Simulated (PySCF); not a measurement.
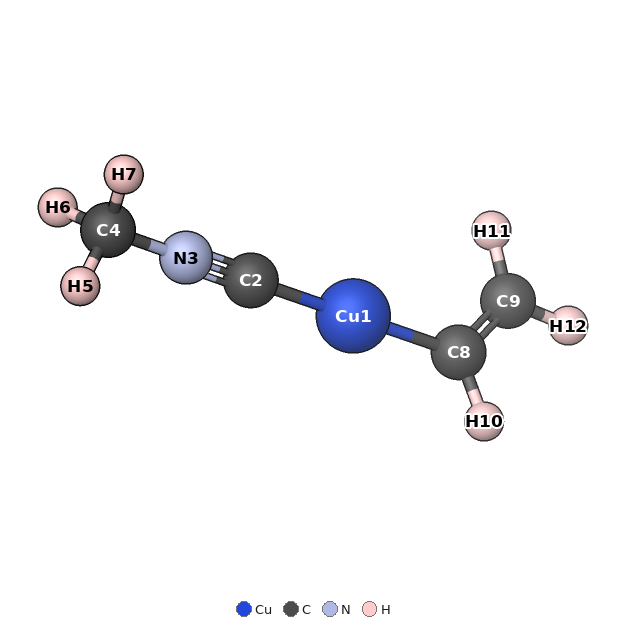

The species is neutral and a spin singlet. The computed structure is the end point of a PBE0-D3(BJ)/def2-SVP optimisation. No frequency run is at hand to confirm it as a minimum. Properties computed with PBE/pcJ-1 (pcSseg-1 on Cu) indirect spin-spin coupling, non-relativistic, gas phase (PySCF 2.14.0). Isotopes: 13C, 1H, 15N.

Give the spin–spin coupling constants of these pairs, with the number of bonds between them: C2/N3, N3/C4, N3/H7, N3/H6.

```json
{"pair": "C2, N3", "bonds apart": "1", "J (Hz)": "−26.6"}
{"pair": "N3, C4", "bonds apart": "1", "J (Hz)": "−14.3"}
{"pair": "N3, H7", "bonds apart": "2", "J (Hz)": "2.3"}
{"pair": "N3, H6", "bonds apart": "2", "J (Hz)": "2.3"}
```

Run time: the PBE/pcJ-1 Cu:pcSseg-1 indirect spin-spin coupling run behind this (12 atoms in its input) took 77 s of wall time on one thread of Intel Xeon at 2.7 GHz, with a peak memory of 0.87 GiB. The host was shared with other jobs.
